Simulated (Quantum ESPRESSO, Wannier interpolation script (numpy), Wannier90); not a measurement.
# Spin Hall response of honeycomb sheet of SnPb, part 3 of 3

Wanted: a Wannier model of honeycomb sheet of SnPb with spin–orbit coupling and its spin Hall conductivity.

Quantum ESPRESSO and Wannier90; PBE, plane waves, spinors with spin–orbit coupling; Wannier interpolation.

So far. Step 10 (Sums over the zone): On the meshes from coarse to fine the spin Hall component z:xy at 100 K reads 2.009, 2.255 and 2.258 (hbar/e) e²/h. The last step changes it by under 1 %. Step 10 (Sums over the zone): The lowest 8 bands of the model come within 52 meV of the next, too close against the model's miss for its index to be trusted.

### 11. Spin Hall conductivity by postw90

Level of this step: PBE plane-wave DFT on spinors with spin-orbit coupling, PseudoDojo norm-conserving fully relativistic potentials; Wannier interpolation, rigid bands, intrinsic parts (Wannier90).

postw90 gives one component by its own formula, as a check of size and sign.

Contents of w.win:

```
(the same file with)
berry = true
berry_task = shc
shc_method = qiao
berry_kmesh = 36 36 1
shc_alpha = 1
shc_beta = 2
shc_gamma = 3
kubo_adpt_smr = false
kubo_smr_fixed_en_width = 0.02
fermi_energy_min = -1.9301
fermi_energy_max = 0.0699
fermi_energy_step = 0.1
```

Command:

```console
$ OMP_NUM_THREADS=1 mpirun -n 4 postw90.x w > shc.out
```

What it wrote:

```text
[excerpt: banners, tables of k-points and intermediate centres left out]
                                    SYSTEM
                                    ------
                              Lattice Vectors (Ang)
                    a_1     4.833789   0.000000   0.000000
                    a_2    -2.416894   4.186184   0.000000
                    a_3     0.000000   0.000000  13.600000
                   Unit Cell Volume:     275.19774  (Ang^3)
                        Reciprocal-Space Vectors (Ang^-1)
                    b_1     1.299847   0.750467  -0.000000
                    b_2     0.000000   1.500934   0.000000
                    b_3     0.000000  -0.000000   0.461999
 *----------------------------------------------------------------------------*
 |   Site       Fractional Coordinate          Cartesian Coordinate (Ang)     |
 +----------------------------------------------------------------------------+
 | sn   1   0.33333   0.66667   0.53211   |   -0.00000   2.79079   7.23676    |
 | pb   1   0.66667   0.33333   0.46789   |    2.41689   1.39539   6.36324    |
 *----------------------------------------------------------------------------*
 *-------------------------------- POSTW90 -----------------------------------*
 |  Number of Wannier Functions               :                16             |
 |  Number of electrons per state             :                 1             |
 |  Scissor shift applied to conduction bands :             0.000             |
 |  Number of valence bands                   :       not defined             |
 |  Fermi energy     :      21 steps from   -1.930 to    0.070 eV             |
 |  Output verbosity (1=low, 5=high)          :                 1             |
 |  Timing Level (1=low, 5=high)              :                 1             |
[... cut ...]
 | Completeness relation is fully satisfied [Eq. (B1), PRB 56, 12847 (1997)]  |
 +----------------------------------------------------------------------------+
 |                  b_k Vectors (Ang^-1) and Weights (Ang^2)                  |
 |                  ----------------------------------------                  |
 |            No.         b_k(x)      b_k(y)      b_k(z)        w_b           |
 |            ---        --------------------------------     --------        |
 +----------------------------------------------------------------------------+
 |                           b_k Directions (Ang^-1)                          |
 |                           -----------------------                          |
 |            No.           x           y           z                         |
 |            ---        --------------------------------                     |
 +----------------------------------------------------------------------------+
 Reading restart information from file w.chk :
 written on   at 23:50:32 ... done
 Reading overlaps from w.mmn in get_AA_R
 Computed and read Wannier centres different. This can happen for guiding_centres=T
 Reading spin matrices from w.spn in get_SS_R : Created
 Reading spin matrices from w.spn in get_SHC_R : Created
 Reading overlaps from w.mmn in get_SHC_R
 Properties calculated in module  b e r r y
   * Spin Hall Conductivity
     Qiao's SHC (Phys.Rev.B 98.214402)
     Fermi energy scan
 Calculation started
   k-points       wall      diff
 Interpolation grid: 36 36 1
 Using fixed smearing
       fixed smearing width    0.020 eV
 Output data files related to Spin Hall conductivity:
   * w-shc-fermiscan.dat
 All done: postw90 exiting
```

T = 0 K, mesh [36, 36, 1]. The spin Hall conductivity, z:xy by shift of the Fermi energy, zero at the Fermi energy typed for the model:

```tsv
shift of the Fermi energy (eV)	spin Hall conductivity, z:xy ((hbar/e) e²/h)
-1.000	0.924
-0.900	0.949
-0.800	1.24
-0.700	1.63
-0.600	1.68
-0.500	1.62
-0.400	1.53
-0.300	1.50
-0.200	1.54
-0.100	1.85
0.000	5.09
0.100	0.629
0.200	0.735
0.300	0.559
0.400	0.048
0.500	0.654
0.600	0.172
0.700	0.301
0.800	0.211
0.900	0.206
1.000	0.279
```

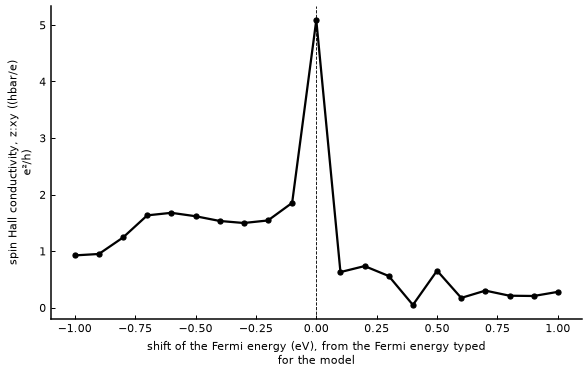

Spin Hall conductivity, z:xy against shift of the Fermi energy.

The scan is centred on the Fermi energy typed for the model. At zero temperature and on this coarse mesh it is a rough check: at zero shift it gives 5.086 against 2.258 from the script's dense sum.

### 12. Size in conductance quanta

The log gives 643.3 (ħ/e) × S/cm for a cell 13.60 Å high. A sheet's conductance is that value times the height: 643.3 S/cm × 13.60×10⁻⁸ cm = 8.749×10⁻⁵ S. One quantum is e²/h = 3.874×10⁻⁵ S, so the sheet carries 2.258 (ħ/e) × e²/h, whatever the vacuum.

### 13. What came out

* spin Hall conductivity z:xy (spin:current,field) at 100 K: 2.258 (hbar/e) e²/h
* Wannier functions: 16, miss along the path 22 meV r.m.s. near the Fermi energy

**Reading.** The spin Hall conductivity z:xy is 2.26 (hbar/e) e²/h. At zero shift the Fermi energy lies in a gap of the bulk bands; the shifted values stand for doped samples. The curvature is concentrated in small spots (up to 1030 Å² on the map), which is why the sums need dense meshes. Only the intrinsic part is computed; wherever there are carriers, scattering adds side-jump and skew parts of either sign.

[Logs and program files are shortened in this print: banners, set-up blocks, solver, clock and traceback lines can be left out without a mark of their own.]

[Logs are printed without paths, hosts, clocks, repeated set-up lines and the standing remarks that a program may print on its own settings, such as how far it seeks lower states.]

[Hosts, paths, dates, database ids (printed as entryN), source tags and the programs' standing remarks are cut or masked in the printed files.]

[Where a cell is said to come from a database of computed structures, the database is the Materials Project.]

[Lattice constants of own cells that a recipe calls measured were typed without a cited source.]

[This study's Quantum ESPRESSO runs used version 7.5.]
